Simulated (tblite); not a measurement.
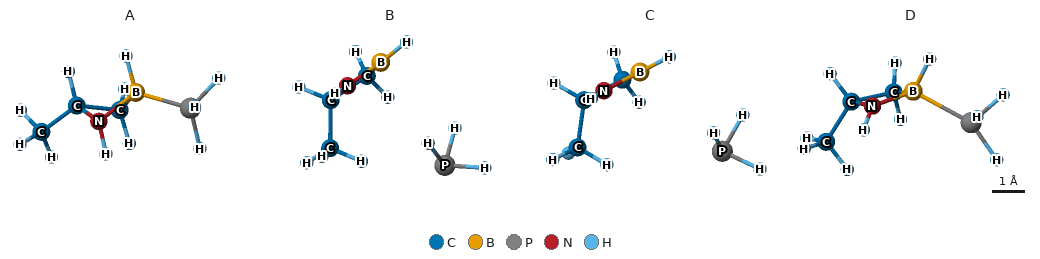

4 geometries from one relaxation of C3H11BNP, in shuffled order. Style: ball-and-stick. Shown at a tilt.

Level of theory: GFN2-xTB geometry optimisation, gas phase in tblite 0.8.0. 

Order the frames from highest to lowest energy.

Answer. A, D, C, B. They are steps 0, 31, 79, 138, at +58.9 kcal/mol, +21.9 kcal/mol, +1.48 kcal/mol relative to the last. An H atom moves most after the best rigid fit: 2.34 Å. By element the largest moves are H 2.34 Å, P 1.87 Å, N 1.17 Å, C 1.16 Å, B 1.06 Å. Near-neighbour distances that change, for instance: B–P 1.860 → 3.812 Å, B–N 1.549 → 1.381 Å, C–C 1.476 → 1.519 Å, H–P 1.425 → 1.386 Å. Bonds break: B–P (1.86 → 3.81 Å). Bond angles that change, for instance: C–B–H 110.7° → 139.2°, B–N–H 112.7° → 140.2°, N–B–H 109.7° → 130.4°. Groups turn about C–C by about 40°, C–C by about 35°. Over 138 geometry steps the energy falls by 58.9 kcal/mol.

Time and hardware: the GFN2-xTB geometry optimisation behind this (17 atoms in its input) needed 3 s on one thread of Intel Xeon at 2.5 GHz, with a peak memory of 0.18 GiB. The host was shared, so the time is rough.
